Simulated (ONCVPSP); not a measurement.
# Fe: pseudopotential generation

Iron (Fe, Z = 26), core [Ne] 3s2, reference valence 3p6 3d6 (an ion of charge +2), valence charge 14. Level asked for: ONCV potential, PBEsol, scalar-relativistic, made with ONCVPSP 4.0.1.

Input:
```
# ATOM AND REFERENCE CONFIGURATION
# atsym  z   nc   nv     iexc    psfile
  Fe 26.00    4    2  -116133      upf
#
#   n    l    f
    1    0    2.00
    2    0    2.00
    2    1    6.00
    3    0    2.00
    3    1    6.00
    3    2    6.00
#
# PSEUDOPOTENTIAL AND OPTIMIZATION
# lmax
    3
#
#   l,   rc,      ep,       ncon, nbas, qcut
    0    1.55    0.37    4    7    5.40
    1    1.00    0.00    4    7   16.30
    2    1.45    0.00    4    9    9.90
    3    1.20    0.28    4    9    9.40
#
# LOCAL POTENTIAL
# lloc, lpopt,  rc(5),   dvloc0
    4    5    0.95    1.00
#
# VANDERBILT-KLEINMAN-BYLANDER PROJECTORs
# l, nproj, debl
    0    2    0.70
    1    3    0.30
    2    2    1.20
    3    2    0.90
#
# MODEL CORE CHARGE
# icmod, fcfact, rcfact
    1    0.25    0.00
#
# LOG DERIVATIVE ANALYSIS
# epsh1, epsh2, depsh
   -4.00    5.00    0.02
#
# OUTPUT GRID
# rlmax, drl
    6.00    0.01
#
# TEST CONFIGURATIONS
# ncnf
    4
# nvcnf
#   n    l    f
    3
    3    1    6.00
    3    2    6.00
    4    0    2.00
#
    3
    3    1    6.00
    3    2    6.00
    4    0    1.00
#
    2
    3    1    6.00
    3    2    5.00
#
    3
    3    1    6.00
    3    2    5.00
    4    0    2.00
#
```

Run as:
```bash
oncvpsp.x < Fe.dat > Fe.out
```

Log (extracts):
```
ONCVPSP  (Optimized Norm-Conservinng Vanderbilt PSeudopotential)
scalar-relativistic version 4.0.1

#   n    l    f        energy (Ha)
    1    0    2.00    -2.5762358E+02
    2    0    2.00    -3.0757605E+01
    2    1    6.00    -2.6318074E+01
    3    0    2.00    -4.1222413E+00
    3    1    6.00    -2.8793049E+00
    3    2    6.00    -9.4389686E-01

Reference configufation results
  iterations    24
  all-electron total energy (Ha)   -1.27034890D+03

Begin loop to  construct optimized pseudo wave functions
and semi-local pseudopoentials for all angular momenta

WARNING wellstate: moderately localized bound state found for n= 4 l=  0
WARNING scattering state with energy  0.05000000
WARNING will be used for the first projector

   Wellstate for l =  0  n =  5
     eigenvalue =   0.0500
     asymptotic potential =   0.5500
     half-point radius =  4.1114

   Wellstate for l =  0  n =  5
     eigenvalue =   0.7500
     asymptotic potential =   1.2500
     half-point radius =  2.7436

Calculating optimized projector #   1

 for l=   0

    Fraction of norm inside rc  0.065714
    Optimizing pswf for qcut=   5.39 a_B^-1,  ecut=  14.52 Ha
    Residual kinetic energy error=  1.55D-05 Ha
 ERROR pspot:  first pseudo wave function has node,          program will stop
 ERROR pspot: try changing psp parameters for this l
```

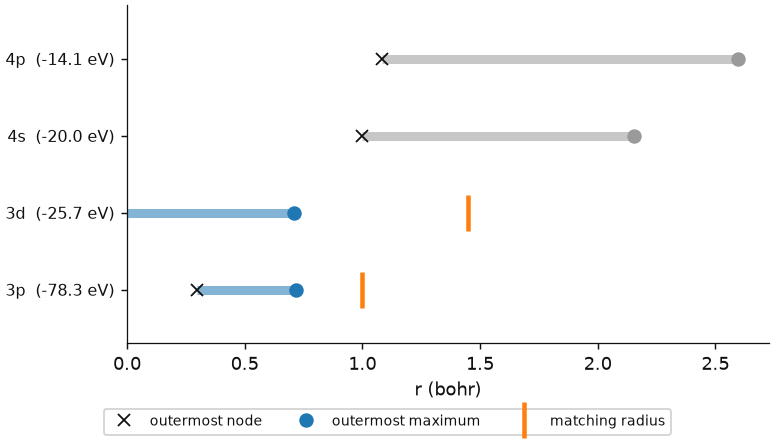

Figure 1. Outer shells of the all-electron reference atom: each bar runs from the outermost node (or the nucleus) to the outermost maximum of u(r); the tick is the radius chosen for the pseudo-wave. Shells without a tick have no pseudo-wave of their own. Levels, nodes and maxima are from ld1.x, scalar-relativistic.

- Radii against the shells: 3p: 1.00 bohr, outside the maximum; 3d: 1.45 bohr, outside the maximum.

What the run reported:

- outcome: ended with an error
- hardware: 1 CPU thread, shared host

What went wrong:

The generator stopped with the message “ERROR pspot: first pseudo wave function has node, program will stop”. In words: the optimised pseudo-wave of the first projector has a node, so the radial equation cannot be inverted for a potential. It was at work on the s channel when it stopped.

Cost: the ONCVPSP run behind this lasted 0.21 s of wall time on one thread (processor not recorded).
